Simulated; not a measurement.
# Magnetoresistance across the layers: Pt(100) / 2 Fe(100) / 1 Pt(100) / 2 Fe(100) / Pt(100), part 2 of 3

Wanted: ballistic GMR of Pt(100) / 2 Fe(100) / 1 Pt(100) / 2 Fe(100) / Pt(100) and its neighbours in thickness.

unnamed code; plane-wave DFT, PBE, PAW files, collinear spin; ballistic transport by layer matching (Landauer), zero bias; PAW set soft_1.

So far, conductance of the lead as this run defines it (G₀): step 2 (parallel, 1-layer spacer) 2.05. Also absolute moment (μB): step 2 12.9.

In doubt: warnings of the run leave room for a lower electronic state (step 6), so energies may not be the lowest and differences between runs may mislead.

## (3) Antiparallel, 1-layer spacer, alignment antiparallel

The second film's moments are reversed.

Contents of input.yaml:

```yaml
crystal:
  lattice:
    - [2.7731313745, 0.0, 0.0]
    - [0.0, 2.7731313745, 0.0]
    - [0.0, 0.0, 25.7345479708]
  atoms:
    - { symbol: Pt, position: [0.0, 0.0, 0.0380985903] }
    - { symbol: Pt, position: [0.5, 0.5, 0.1142957709] }
    - { symbol: Pt, position: [0.0, 0.0, 0.1904929516] }
    - { symbol: Pt, position: [0.5, 0.5, 0.2666901322] }
    - { symbol: Fe, position: [0.0, 0.0, 0.3345422467], spin: 3.0 }
    - { symbol: Fe, position: [0.5, 0.5, 0.3940492952], spin: 3.0 }
    - { symbol: Pt, position: [0.0, 0.0, 0.4619014097] }
    - { symbol: Fe, position: [0.5, 0.5, 0.5297535242], spin: -3.0 }
    - { symbol: Fe, position: [0.0, 0.0, 0.5892605727], spin: -3.0 }
    - { symbol: Pt, position: [0.5, 0.5, 0.6571126872] }
    - { symbol: Pt, position: [0.0, 0.0, 0.7333098678] }
    - { symbol: Pt, position: [0.5, 0.5, 0.8095070484] }
    - { symbol: Pt, position: [0.0, 0.0, 0.8857042291] }
    - { symbol: Pt, position: [0.5, 0.5, 0.9619014097] }
magnetization:
  spin_polarized: true
kpoints:
  mp_grid: { grid: [15, 15, 1] }
hamiltonian:
  xc: pbe
  pseudopotentials: { kind: paw, paw: { folder: soft_1 } }
scf:
  occupations: { method: fermi_dirac, width: 0.05 }
output:
  transmission:
    leads: [[0, 1]]
    kmesh: [22, 22]
    e_range: [-0.27, 0.27]
    de: 0.036
  write_potential: true
  write_density: true
  volumetric_format: npy
  elf: true
```

Started as:

```bash
> dft run input.yaml --threads 8 --pin off --max-ram 15360MiB --backend cpu --events-out ev --progress --plain --runs-dir out
```

Numbers of over 12 decimals in the logs are rounded to 6 here.

The program printed:

```text
[...]
Crystal: 14 atoms, lattice volume = 197.905 Å³
Basis set: ecut = 420 eV, 3939 PW (Γ)
Bands: 154, of which v1, the nominal top of the filled ones, is band 122 counted from 1 (121 counted from 0)
Symmetry: 8 space group operations
[...]
k-points: 36 of 225
[...]
Starting moments: Σ|m| = 12 μB on 4 of 14 sites
Starting magnetic order: antiferromagnet; an inversion exchanges its spin sublattices: spin-degenerate at every k-point
[...]
SCF iter   1: F=—  HF=-143171.595446 eV  |F-HF|=—  |Δ(HF+E_count)|=         —  Δρ=6.68e-2 (↑6.68e-2 ↓6.68e-2)  dr2=5.06e2  dr2_m=1.47e0  M=0.000 μB ∫|m|=9.244 μB  β_m=0.30  ethr=3.10e-3  ⟨swp⟩=4.6  Hψ=33847  notcnv=0  defer=645
[...]
SCF iter  19: F=-143169.535020 eV  HF=-143169.535020 eV  |F-HF|=4.16e-8  |Δ(HF+E_count)|=   4.37e-9  Δρ=1.88e-6 (↑5.57e-7 ↓1.88e-6)  dr2=4.23e-8  dr2_m=9.12e-10  M=-0.000 μB ∫|m|=12.471 μB  ethr=3.21e-11  ⟨swp⟩=9.0  Hψ=36991  notcnv=0
SCF 1 converged in 19 iterations: F = -143169.535020 eV  dr2 = 4.23e-8
[...]
transmission: 675 of 6708 steps passed
transmission: 1345 of 6708 steps passed
[...]
transmission: 6708 of 6708 steps passed
SCF converged after 19 iterations
Magnetization: -0.0000 μB (122.0000 up, 122.0000 down)
Absolute magnetization: 12.4810 μB (∫|ρ↑−ρ↓|, with the PAW one-centre terms)
[...]
Per-site moments (μB) at R_I (Å): [(-0.010358, 1.143917), (0.014740, 1.143917), (0.063855, 1.143917), (0.305789, 1.083089), (2.795679, 1.026311), (2.783825, 1.026311), (7.200886953804862e-7, 1.083089), (-2.783845, 1.026311), (-2.795670, 1.026311), (-0.305790, 1.083089), (-0.063855, 1.143917), (-0.014740, 1.143917), (0.010358, 1.143917), (-3.3977573317132736e-8, 1.143917)]
Free energy (F): -143169.535020 eV
[...]
Internal energy: -143169.374956 eV  (E = F + TS)
E sigma→0 (E₀):  -143169.454988 eV
Entropy (-TS):   -0.160064 eV (-11.433 meV/atom)
Fermi energy:    22.187843 eV
[...]
--- Band table (eV; the first three rows and the last of 72) ---
  k-point 0 ↑: bands = [... 118 lower, 21.5028, 21.5118, 21.5621, 21.8134, 21.9731, 21.9731, 22.0275, 22.1552, ... 28 higher]
  k-point 1 ↑: bands = [... 118 lower, 21.3715, 21.6644, 21.6697, 21.6934, 21.8004, 21.9728, 21.9973, 22.1300, ... 28 higher]
  k-point 2 ↑: bands = [... 118 lower, 21.3540, 21.5328, 21.5398, 21.6096, 21.8807, 21.9749, 22.0980, 22.2354, ... 28 higher]
  k-point 35 ↓: bands = [... 118 lower, 22.6296, 22.6758, 22.9817, 23.1913, 23.3544, 23.7604, 23.8279, 23.8516, ... 28 higher]
--- Transmission ---
  basis      : 69 plane waves across, 43 finite elements along
  points     : 78, standing for a mesh of 22 x 22
[...]
filled         : 15.7 meV over the level at which it is neutral
    channels       : 1.969008e0 up, 1.969008e0 down
[...]
slowest decay  : 0.0266 /Å at (0.4545, 0.4091)
  junction   : crystal 0 to crystal 0, -0.70 to 23.08 Å
    transmission   : 4.125715e-1 up, 4.133176e-1 down
[...]
resistance     : 1.9830e-3 Ω µm² beyond half of each lead's own
```

It took 3.7 min on 8 threads of Intel Xeon at 2.70GHz, shared host; peak memory 2.5 GiB; 21 min of CPU time.

This step gave:

- free energy: -143169.5350 eV
- energy at zero smearing: -143169.4550 eV
- absolute moment: 12.48 μB
- step of the lead's Hamiltonian: 10.6 meV
- ballistic conductance of the lead: 2.07e15 S/m²
- estimated errors of the lead's conductance: 0, 7.5, 3.1 % (band edges, k-mesh, distance from neutral)
- conductance of the lead as this run defines it: 2.054 G₀
- conductance of the junction: 4.05e14 S/m²
- conductance of the junction: 0.4024 G₀
- estimated errors of the junction's conductance: 0, 1.4, 9.7, 10.8, 0.4 % (energy step, band edges, k-mesh, leads' steps, distance from neutral)
- area resistance that the stack adds (contact term taken off, spin by spin): 1.983 fΩ m²

Per spin. Table of transmission, zone mean by energy, zero at the Fermi level:

| energy (eV) | T up | T down |
| --- | --- | --- |
| -0.270 | 0.490 | 0.490 |
| -0.234 | 0.493 | 0.494 |
| -0.198 | 0.492 | 0.492 |
| -0.162 | 0.469 | 0.469 |
| -0.126 | 0.434 | 0.436 |
| -0.090 | 0.411 | 0.412 |
| -0.054 | 0.396 | 0.405 |
| -0.018 | 0.419 | 0.412 |
| 0.018 | 0.413 | 0.413 |
| 0.054 | 0.390 | 0.391 |
| 0.090 | 0.385 | 0.385 |
| 0.126 | 0.342 | 0.342 |
| 0.162 | 0.333 | 0.334 |
| 0.198 | 0.340 | 0.339 |
| 0.234 | 0.349 | 0.349 |
| 0.270 | 0.347 | 0.347 |

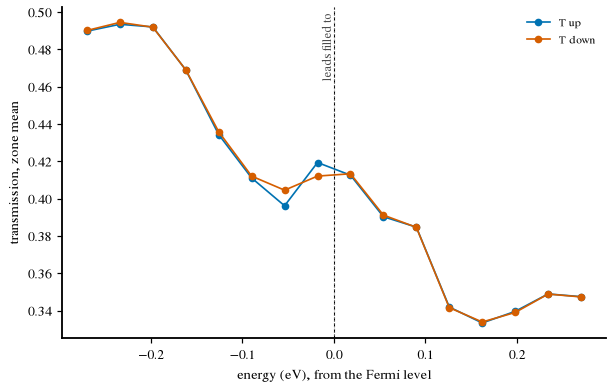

Transmission, zone mean against energy.

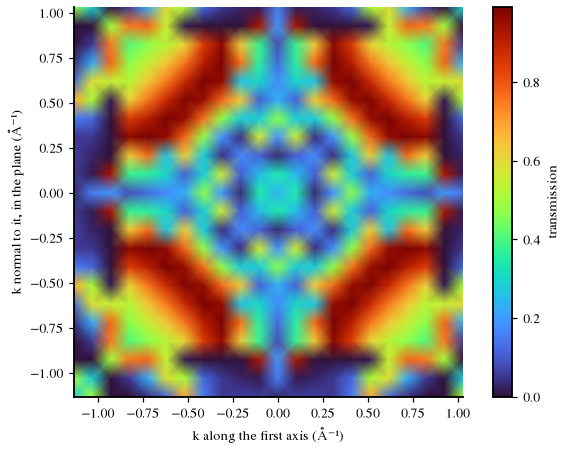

Transmission over k1 and k2. At -0.0180 eV from the Fermi level (the log's summary may quote the solved energy on the other side of it), spin up.

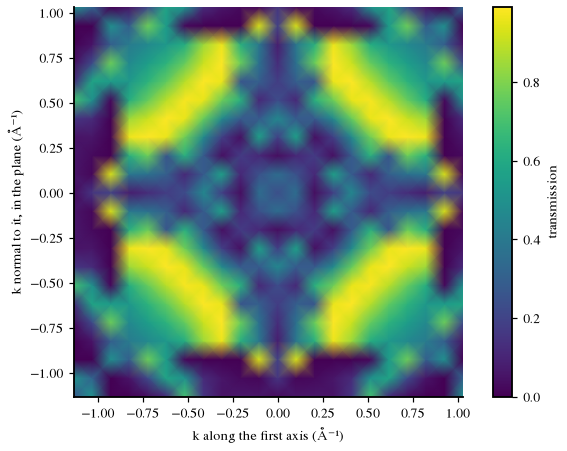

Transmission over k1 and k2. At -0.0180 eV from the Fermi level (the log's summary may quote the solved energy on the other side of it), spin down.

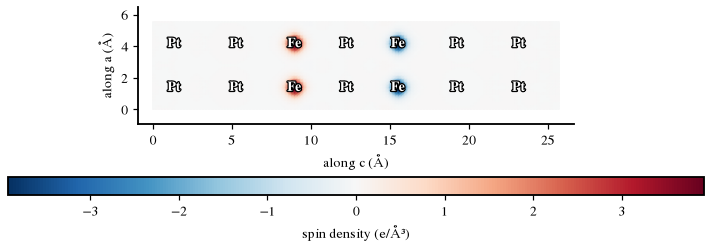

Spin density in the ca plane at fractional y = 0.000, with atoms of Pt and Fe within 0.2 Å of it. The map starts off the cell's origin, so that atoms lie inside it.

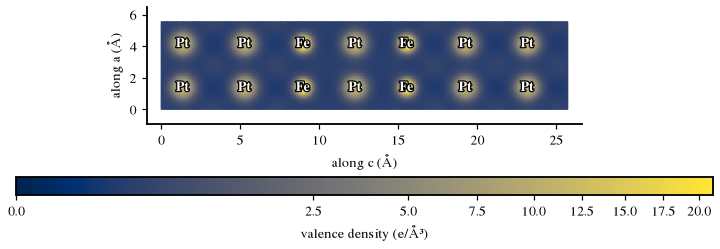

Valence density in the ca plane at fractional y = 0.000, with atoms of Pt and Fe within 0.2 Å of it. It is the smooth field of the valence electrons, not physical close to the nuclei. The map starts off the cell's origin, so that atoms lie inside it. The colour scale is stretched toward low values.

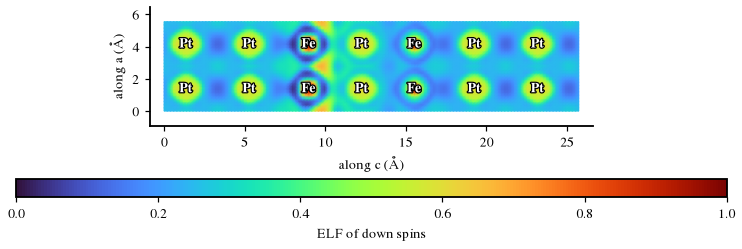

ELF of down spins in the ca plane at fractional y = 0.000, with atoms of Pt and Fe within 0.2 Å of it. It is the smooth field of the valence electrons, not physical close to the nuclei. The map starts off the cell's origin, so that atoms lie inside it.

The conductance of the junction is 4.1e14 S/m², 29 % under the 5.7e14 S/m² of the last finished run.

## (4) Magnetoresistance, 1-layer spacer

This step: plane-wave DFT, PBE, PAW files, collinear spin; ballistic transport by layer matching (Landauer), zero bias; (parallel - antiparallel) / antiparallel conductance; PAW set soft_1.

This step gave:

```yaml
parallel: 5.71e14
antiparallel: 4.05e14
magnetoresistance: 40.84 %
```

Parallel films pass 0.571 and antiparallel ones 0.405×10¹⁵ S/m², a magnetoresistance of 41 %: one spin passes both films easily only when they are parallel.

## (5) Coupling energy, 1-layer spacer

This step: plane-wave DFT, PBE, PAW files, collinear spin; ballistic transport by layer matching (Landauer), zero bias; (E parallel - E antiparallel) / 2A, printed in mJ/m^2; PAW set soft_1.

Numbers from this step:

```
E parallel less E antiparallel : 0.05565 eV
coupling of the two films      : 57.97 mJ/m²
```

The antiparallel state lies lower, by 56 meV per cell.

## (6) Parallel, 2-layer spacer, spacer layers 2

The spacer grows to 2 layers, parallel moments first.

This step: plane-wave DFT, PBE, PAW files, collinear spin; ballistic transport by layer matching (Landauer), zero bias; PAW set soft_1.

System of this step: Pt(100) / 2 Fe(100) / 2 Pt(100) / 2 Fe(100) / Pt(100). The cell holds 14 atoms: 10 Pt and 4 Fe. Its edges and angles: a = 2.773 Å, b = 2.773 Å, c = 25.735 Å, α = 90.0°, β = 90.0°, γ = 90.0°. It derives from Pt and Fe. Regions: lead, 8 atoms (8 Pt); films, 6 atoms (4 Fe and 2 Pt). The structure is stacked along c, and the current runs across the ab planes.

Edit input.yaml of step 3 so:

```diff
@@ -13,5 +13,5 @@
     - { symbol: Pt, position: [0.0, 0.0, 0.4619014097] }
-    - { symbol: Fe, position: [0.5, 0.5, 0.5297535242], spin: -3.0 }
-    - { symbol: Fe, position: [0.0, 0.0, 0.5892605727], spin: -3.0 }
-    - { symbol: Pt, position: [0.5, 0.5, 0.6571126872] }
+    - { symbol: Pt, position: [0.5, 0.5, 0.5380985903] }
+    - { symbol: Fe, position: [0.0, 0.0, 0.6059507048], spin: 3.0 }
+    - { symbol: Fe, position: [0.5, 0.5, 0.6654577533], spin: 3.0 }
     - { symbol: Pt, position: [0.0, 0.0, 0.7333098678] }
@@ -38,2 +38 @@
   volumetric_format: npy
-  elf: true
```

The program printed:

```text
[...]
Crystal: 14 atoms, lattice volume = 197.905 Å³
Basis set: ecut = 420 eV, 3939 PW (Γ)
Bands: 154, of which v1, the nominal top of the filled ones, is band 122 counted from 1 (121 counted from 0)
Symmetry: 16 space group operations
[...]
k-points: 36 of 225
[...]
Starting moments: Σ|m| = 12 μB on 4 of 14 sites
[...]
points     : 78, standing for a mesh of 22 x 22
[...]
filled         : 16.7 meV over the level at which it is neutral
    channels       : 1.969008e0 up, 1.969008e0 down
[...]
slowest decay  : 0.0262 /Å at (0.4545, 0.4091)
  junction   : crystal 0 to crystal 0, 0.70 to 24.47 Å
    transmission   : 6.327347e-1 up, 3.836727e-1 down
[...]
resistance     : 1.4203e-3 Ω µm² beyond half of each lead's own
[key lines of the parts left out:]
SCF converged after 19 iterations
Magnetization: 12.7991 μB (128.3995 up, 115.6005 down)
Free energy (F): -143169.661719 eV
Fermi energy:    22.176555 eV
```

Wall time 3.2 min (8 threads); peak memory 2.4 GiB; 17 min of CPU time.

This step gave:

```
free energy                                                                : -143169.6617 eV
energy at zero smearing                                                    : -143169.5844 eV
Fermi energy                                                               : 22.18 eV
total moment                                                               : 12.80 μB
absolute moment                                                            : 13.30 μB
step of the lead's Hamiltonian                                             : 21.1 meV
ballistic conductance of the lead                                          : 2.06e15 S/m²
estimated errors of the lead's conductance                                 : 0, 7.5, 3.3 % (band edges, k-mesh, distance from neutral)
conductance of the lead as this run defines it                             : 2.049 G₀
conductance of the junction                                                : 5.14e14 S/m²
conductance of the junction                                                : 0.5101 G₀
estimated errors of the junction's conductance                             : 0.5, 0.2, 7.7, 16.3, 0.5 % (energy step, band edges, k-mesh, leads' steps, distance from neutral)
area resistance that the stack adds (contact term taken off, spin by spin) : 1.420 fΩ m²
```

Per spin. Table of transmission, zone mean by energy, zero at the Fermi level:

| energy (eV) | T up | T down |
| --- | --- | --- |
| -0.270 | 0.883 | 0.293 |
| -0.234 | 0.786 | 0.332 |
| -0.198 | 0.755 | 0.320 |
| -0.162 | 0.713 | 0.312 |
| -0.126 | 0.686 | 0.308 |
| -0.090 | 0.689 | 0.348 |
| -0.054 | 0.639 | 0.395 |
| -0.018 | 0.625 | 0.414 |
| 0.018 | 0.633 | 0.384 |
| 0.054 | 0.626 | 0.339 |
| 0.090 | 0.628 | 0.341 |
| 0.126 | 0.623 | 0.380 |
| 0.162 | 0.621 | 0.382 |
| 0.198 | 0.630 | 0.377 |
| 0.234 | 0.650 | 0.396 |
| 0.270 | 0.657 | 0.377 |

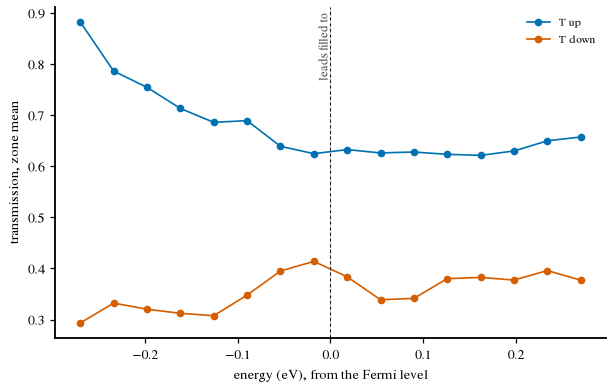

Transmission, zone mean, plotted against energy.

The conductance of the junction is 5.1e14 S/m², 27 % over the 4.1e14 S/m² of the last finished run.

## (7) Antiparallel, 2-layer spacer, spacer layers 2, alignment antiparallel

The second film's moments are reversed.

Edit input.yaml of step 6 so:

```diff
@@ -14,4 +14,4 @@
     - { symbol: Pt, position: [0.5, 0.5, 0.5380985903] }
-    - { symbol: Fe, position: [0.0, 0.0, 0.6059507048], spin: 3.0 }
-    - { symbol: Fe, position: [0.5, 0.5, 0.6654577533], spin: 3.0 }
+    - { symbol: Fe, position: [0.0, 0.0, 0.6059507048], spin: -3.0 }
+    - { symbol: Fe, position: [0.5, 0.5, 0.6654577533], spin: -3.0 }
     - { symbol: Pt, position: [0.0, 0.0, 0.7333098678] }
```

The program printed:

```text
[...]
Crystal: 14 atoms, lattice volume = 197.905 Å³
Basis set: ecut = 420 eV, 3939 PW (Γ)
Bands: 154, of which v1, the nominal top of the filled ones, is band 122 counted from 1 (121 counted from 0)
Symmetry: 8 space group operations
[...]
k-points: 36 of 225
[...]
Starting moments: Σ|m| = 12 μB on 4 of 14 sites
[...]
points     : 78, standing for a mesh of 22 x 22
[...]
filled         : 16.2 meV over the level at which it is neutral
    channels       : 1.969008e0 up, 1.969008e0 down
[...]
slowest decay  : 0.0263 /Å at (0.4545, 0.4091)
  junction   : crystal 0 to crystal 0, 0.70 to 24.47 Å
    transmission   : 3.608227e-1 up, 3.612115e-1 down
[...]
resistance     : 2.1742e-3 Ω µm² beyond half of each lead's own
[key lines of the parts left out:]
SCF converged after 21 iterations
Magnetization: -0.0000 μB (122.0000 up, 122.0000 down)
Free energy (F): -143169.684094 eV
Fermi energy:    22.181222 eV
```

The job ended after 3.5 min (8 threads; peak memory 2.5 GiB; 20 min of CPU time).

Numbers from this step:

| Quantity | Value |
| --- | --- |
| free energy | -143169.6841 eV |
| energy at zero smearing | -143169.6088 eV |
| absolute moment | 12.95 μB |
| step of the lead's Hamiltonian | 19.5 meV |
| ballistic conductance of the lead | 2.07e15 S/m² |
| estimated errors of the lead's conductance | 0, 7.5, 3.2 % (band edges, k-mesh, distance from neutral) |
| conductance of the lead as this run defines it | 2.052 G₀ |
| conductance of the junction | 3.76e14 S/m² |
| conductance of the junction | 0.3734 G₀ |
| estimated errors of the junction's conductance | 0.7, 0.4, 9.4, 16, 1 % (energy step, band edges, k-mesh, leads' steps, distance from neutral) |
| area resistance that the stack adds (contact term taken off, spin by spin) | 2.174 fΩ m² |

Per spin. The transmission, zone mean by energy, zero at the Fermi level:

| energy (eV) | T up | T down |
| --- | --- | --- |
| -0.270 | 0.443 | 0.443 |
| -0.234 | 0.440 | 0.440 |
| -0.198 | 0.456 | 0.456 |
| -0.162 | 0.440 | 0.440 |
| -0.126 | 0.392 | 0.394 |
| -0.090 | 0.379 | 0.380 |
| -0.054 | 0.393 | 0.397 |
| -0.018 | 0.387 | 0.388 |
| 0.018 | 0.361 | 0.361 |
| 0.054 | 0.369 | 0.370 |
| 0.090 | 0.362 | 0.362 |
| 0.126 | 0.354 | 0.354 |
| 0.162 | 0.333 | 0.332 |
| 0.198 | 0.327 | 0.327 |
| 0.234 | 0.358 | 0.358 |
| 0.270 | 0.362 | 0.362 |

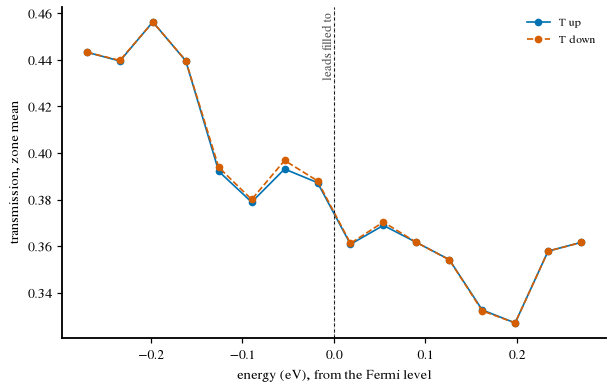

Transmission, zone mean, plotted against energy.

The conductance of the junction is 3.8e14 S/m², 27 % under the 5.1e14 S/m² of the last finished run.

## (8) Magnetoresistance, 2-layer spacer

This step: plane-wave DFT, PBE, PAW files, collinear spin; ballistic transport by layer matching (Landauer), zero bias; (parallel - antiparallel) / antiparallel conductance; PAW set soft_1.

This step gave:

* parallel: 5.14e14
* antiparallel: 3.76e14
* magnetoresistance: 36.61 %

Parallel films pass 0.514 and antiparallel ones 0.376×10¹⁵ S/m², a magnetoresistance of 37 %: one spin passes both films easily only when they are parallel.

## (9) Coupling energy, 2-layer spacer

This step: plane-wave DFT, PBE, PAW files, collinear spin; ballistic transport by layer matching (Landauer), zero bias; (E parallel - E antiparallel) / 2A, printed in mJ/m^2; PAW set soft_1.

Numbers from this step:

```
E parallel less E antiparallel : 0.02447 eV
coupling of the two films      : 25.49 mJ/m²
```

The antiparallel state lies lower, by 24 meV per cell.

(Part 2 of 3 ends here.)

[Logs are printed without paths, hosts, clocks, repeated set-up lines and the standing remarks that a program may print on its own settings, such as how far it seeks lower states.]

[Hosts, paths, dates, database ids (printed as entryN), source tags and the programs' standing remarks are cut or masked in the printed files.]
